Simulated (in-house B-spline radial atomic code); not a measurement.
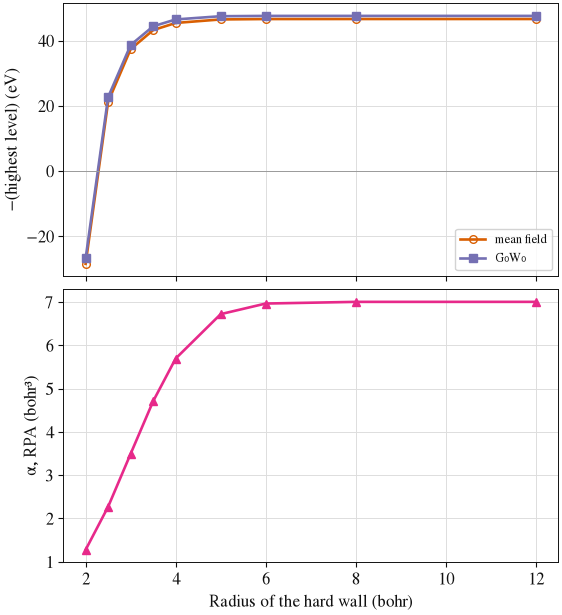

Ac³⁺ ([Xe] 4f¹⁴ 5d¹⁰ 6s² 6p⁶) confined in a hard spherical wall, Hartree-Fock start. All-electron spherical atom, scalar X2C, no spin-orbit coupling, Breit or QED terms; computed with a B-spline radial code.

**Describe the effect of the wall.**

As the wall closes from 12 to 2 bohr, the mean-field binding energy of 6p goes from 46.60 to −28.49 eV, so the level rises above zero, and the G₀W₀ value from 47.56 (at 12 bohr) to −26.82 eV (at 2 bohr). The RPA-screened polarisability falls from 7.01 to 1.27 bohr³, and the RPA correlation energy goes from −7.36 to −7.65 hartree.

Caveat: relativistic terms absent here (spin-orbit coupling, Breit, QED) can be large for so heavy or highly charged an atom or ion.

Timing: 8 timed runs behind this took 5.6 to 7.9 s of wall time each (median 7.4 s), on one thread (processor not recorded).
